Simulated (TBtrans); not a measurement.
# Eigenchannels: CO in line between two Os chains

The transmission of CO in line between two Os chains is taken apart here into eigenchannels, independent ways through the junction (PBE in SIESTA and TBtrans, DZP basis). They are numbered by size at each energy, so that one number can stand for different waves at different energies. Spin–orbit coupling is left out. Both spins are treated alike.

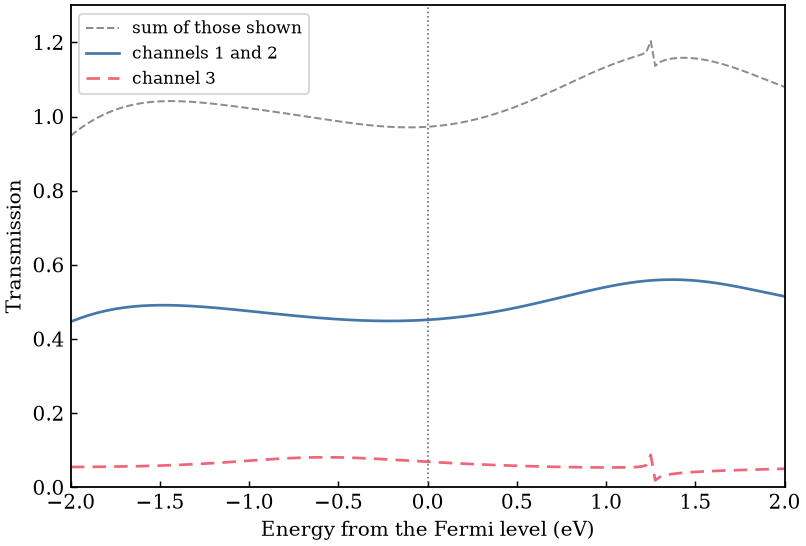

At the Fermi level channel 1, channel 2 and channel 3 pass 0.45, 0.45 and 0.07 of an electron wave for each spin. The leads are straight, evenly spaced chains, which a free chain of such atoms needn't be.

Unless a measurement is named, the values are calculated.

Measured cost: 2.6 s on 4 MPI ranks of Arm Neoverse V2, shared host (TBtrans, transmission, PBE, Os12CO, 14 atoms, k-mesh 1×1×2, basis DZP, transverse mesh 1×1). The earlier runs whose files it reads are not counted.
